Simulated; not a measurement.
# 1T-PtSe₂ 6 layers: how its atoms lie

1T-PtSe₂ 6 layers; a = 3.760 Å in the plane. This is the relaxed structure, by PBE with D3(BJ) dispersion.

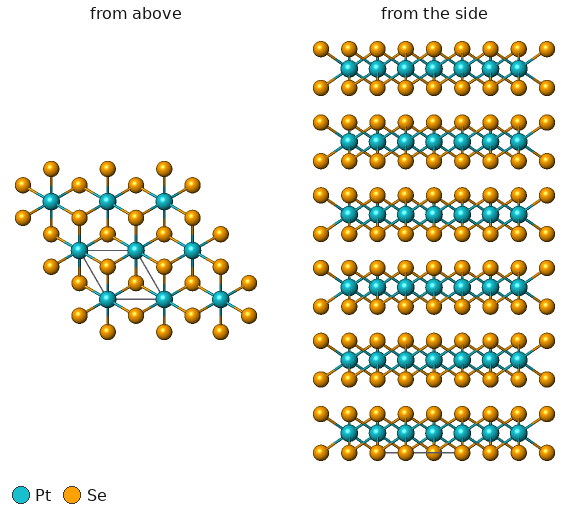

Six layers lie on one another. The gap between them, from the highest nuclei of one to the lowest of the next, measures 2.26, 2.27 or 2.30 Å, and no bonds cross it. The closest atoms on its two sides are 3.16 Å apart. Around each Pt lie six Se, at the corners of a distorted octahedron, 2.52–2.53 Å away. Seen from above, the upper and lower neighbours of Pt show at different places, turned by about 60°, which tells the octahedron from a prism.

Cost of the run (cell relaxation, PBE-D3(BJ), PtSe2, 18 atoms, k-mesh 12×12×1, cutoff 420 eV): 38 min of wall time on 4 threads of Arm Neoverse N1, shared host.
